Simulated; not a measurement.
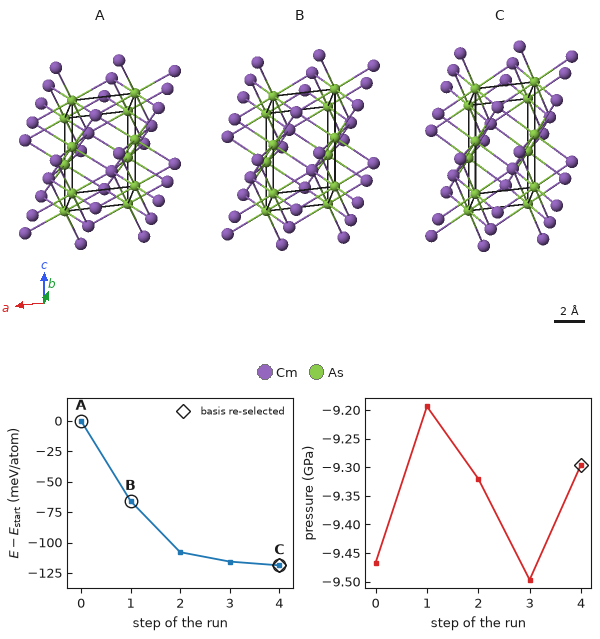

Frames of a relaxation of a crystal of CmAs (built on the antiNiAs type) (coarse preliminary run), marked on the history of the run. Style: ball-and-stick. Shown: the cell of the calculation, from a free direction.

Theory: DFT PBE, scalar-relativistic, plane waves, PAW. Settings: plane-wave cutoff 420 eV; k-point mesh 6 × 6 × 4; occupations gaussian; smearing width 0.05 eV; collinear spin; cell relaxed at fixed volume; force threshold 0.04 eV/Å; at most 40 steps.

What happens along the run?

Answer. Over 3 accepted moves (4 points after the start) the energy falls by 119 meV per atom. All forces vanish by symmetry, so only the cell relaxes. Pressure: −9.47 GPa at the start and −9.30 GPa at the end. At 1 point the geometry stayed and the basis and grid were re-selected for the new cell (energy shift of 3.1 meV per atom at most each time). The atoms keep their places relative to the cell (all moves are under 0.005 Å). The drawn cell changes at constant volume: a = b 4.750 → 4.461 Å (−6.1 %), c 6.620 → 7.505 Å (+13.4 %). Some distances before and after: As–As 3.310 → 3.753 Å, As–Cm 3.203 → 3.187 Å. Bond angles that change, for instance: As–Cm–As 62.2° → 72.1°, Cm–As–Cm 95.7° → 88.8°, As–Cm–As 95.7° → 88.8°. The space group stays P6_3/mmc (No. 194). The run may lie on a higher electronic state than the lowest, so the end point isn't shown to be the ground-state structure. The run took 35 s on 2 threads of Arm Neoverse V2 (shared host), peak memory 0.54 GiB. From step 0 to 1: energy −65.9 meV per atom. From step 1 to 4: energy −52.9 meV per atom.
